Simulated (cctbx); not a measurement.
# Bonding in the diffraction of NiTe

NiTe in the hexagonal space group P6₃/mmc, with a = 4.029 Å and c = 5.277 Å. Static structure factors of the conventional cell, from a PBE density from GPAW (a 450 eV cutoff and 7 × 7 × 5 k-points), are set against those of free spherical atoms at the same places. The geometry is the one relaxed with PBE. The run is spin-polarised and started ferromagnetic.

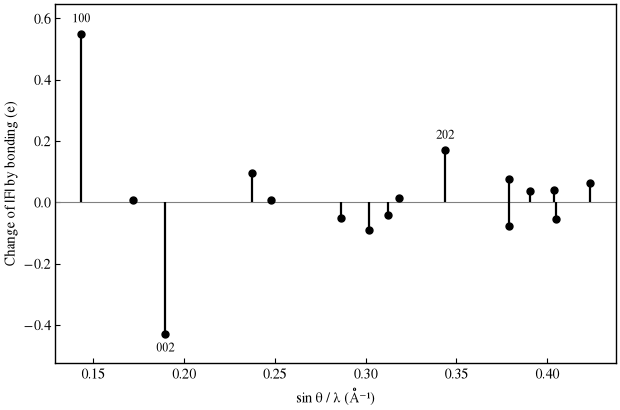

Among the reflections shown the largest change is on 100: |F| goes from 3.10 to 3.65 e, a change of +17.7 %. Past 0.29 Å⁻¹ no reflection shown changes by more than 0.17 e. The outer electrons, which bonding moves, are spread out in space, so they scatter to low angles; the compact cores rule the rest.

| reflection | d (Å) | free atoms (e) | crystal (e) | change (e) |
| --- | --- | --- | --- | --- |
| 100 | 3.490 | 3.10 | 3.65 | 0.550 |
| 101 | 2.911 | 75.24 | 75.25 | 0.007 |
| 002 | 2.639 | 39.69 | 39.26 | −0.429 |
| 102 | 2.105 | 80.85 | 80.95 | 0.097 |
| 110 | 2.015 | 118.33 | 118.34 | 0.008 |
| 200 | 1.745 | 1.29 | 1.24 | −0.050 |
| 201 | 1.657 | 62.34 | 62.24 | −0.092 |
| 112 | 1.601 | 34.56 | 34.52 | −0.041 |

The structure is taken as given: this run doesn't tell whether it is the form that the compound takes at room conditions.

Unless a measurement is named, the values are calculated.

Wall times in the study that this comes from, which may hold more runs than are used here (NiTe), on shared hosts:

| program | run | level | atoms | k-mesh | cutoff | hardware | wall time |
| --- | --- | --- | --- | --- | --- | --- | --- |
| GPAW | SCF and density | PBE, spin-polarised | 4 | 7×7×5 | 450 eV | 4 MPI ranks of Arm Neoverse N1 | 41 s |
| cctbx | structure factors | – | – | – | – | 1 thread of Arm Neoverse N1 | 0.46 s |

Each time is that of one step. Some steps read the files of earlier runs, which need not all be listed here.
